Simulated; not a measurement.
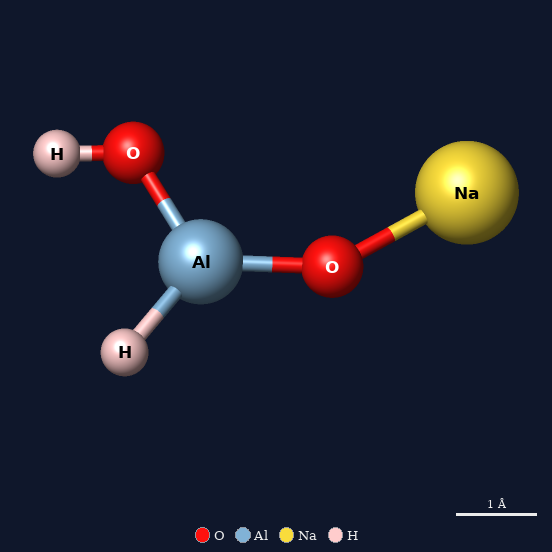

Every bond is drawn as one stick, whatever its order.

Description:

Formula AlH2NaO2. This geometry has Cs symmetry. All atoms lie on one plane. Coordination: 2 O bent; 1 Al trigonal planar.

The parts below concern this one geometry. Atoms keep their numbers from picture to picture. The geometry was computed by an optimisation with PBE0-D4/def2-TZVP. No frequency run is at hand to confirm it as a minimum.

## Geometry

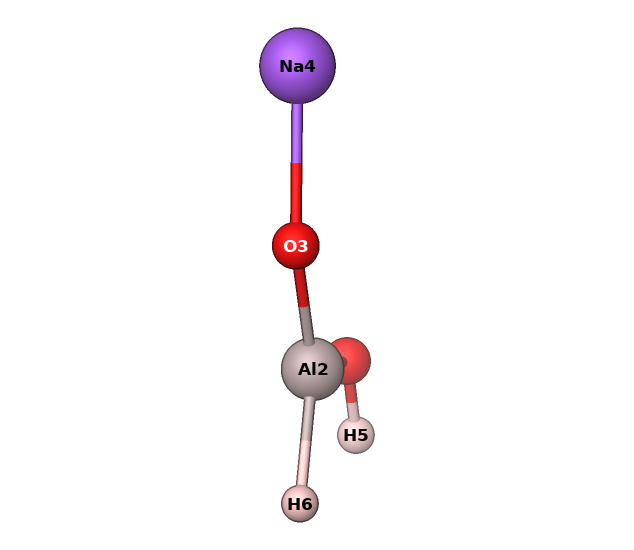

O1 lies behind Al2. The molecule seen a little off the Al2–O1 bond, Al2 in front. Depth is shown by fading: the farther an atom, the more it takes the colour of the background. No frequency run is at hand to confirm it as a minimum.

> What is the torsion angle O3–Al2–O1–H5? The sign is positive where the front bond must turn clockwise to cover the back bond.

180°, antiperiplanar (anti).

## Dipole moment

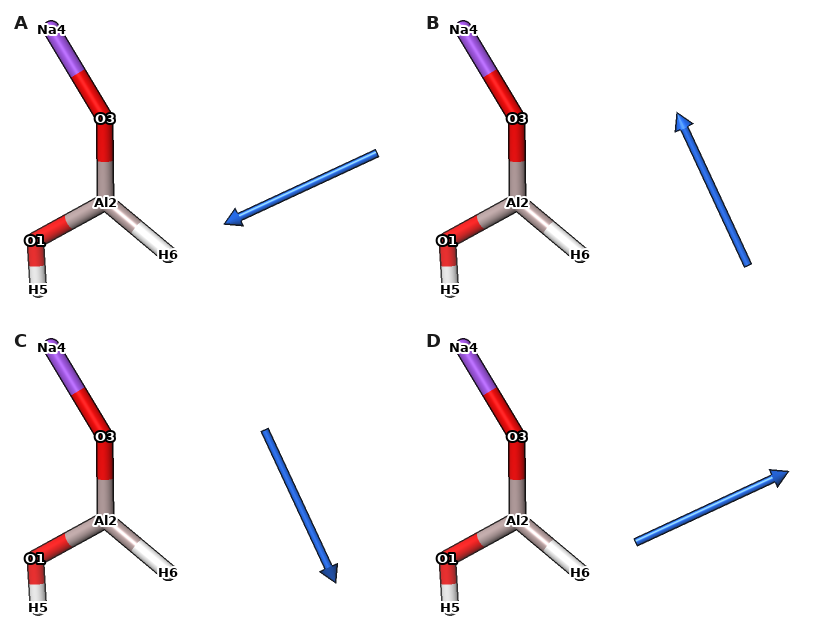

The same molecule four times, each with an arrow. No frequency run is at hand to confirm it as a minimum. Level of theory: RKS PBE0-D4/def2-TZVP.

> Which arrow points along the dipole moment, from the negative to the positive end?

B. The dipole moment is 7.68 D; it points from the side of H6 to the side of Na4 (the outermost atoms at the two ends).

## Electronic properties

No frequency run is at hand to confirm it as a minimum. Level of theory: RKS PBE0-D4/def2-TZVPP.

Computed properties:

- HOMO energy (Kohn–Sham orbital): −6.19 eV
- LUMO energy (Kohn–Sham orbital): −1.46 eV
- HOMO–LUMO gap: 4.73 eV

## Charges

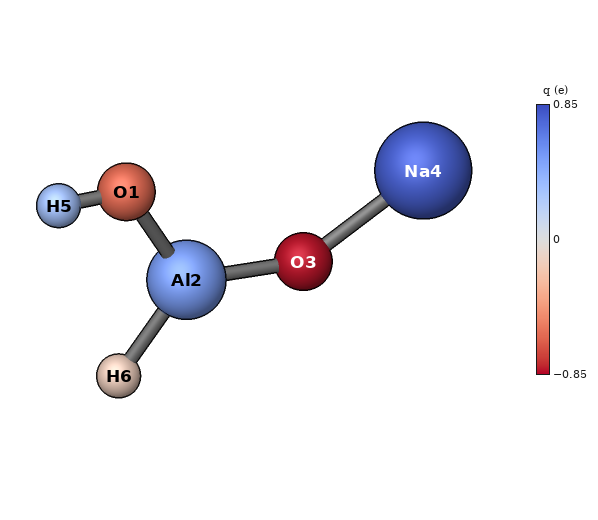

Atoms are coloured by their Mulliken charges. No frequency run is at hand to confirm it as a minimum. Properties computed with RKS PBE0-D4/def2-TZVP.

> Which atom carries the highest charge (most positive or least negative)?

Na4 (0.76 e).

> And the lowest?

O3 (−0.82 e).

List the Mulliken charges.

```csv
atom,value (e)
O1,−0.60
Al2,0.50
O3,−0.82
Na4,0.76
H5,0.30
H6,−0.14
```

Mulliken values depend strongly on the basis set and can even reverse the polarity of a bond.

Wall times with 6 atoms in the input: PBE0-D4/def2-TZVPP, 2.4 s; PBE0-D4/def2-TZVP, 46 s. They ran on 2 threads of Arm Neoverse V1. Launch command: `dft run in.yaml --threads 2 --pin off --events-out ev --progress --plain --max-ram 4352MiB`. The times give a sense of scale, and aren't a controlled comparison. The hosts were shared, and the program was a development build.
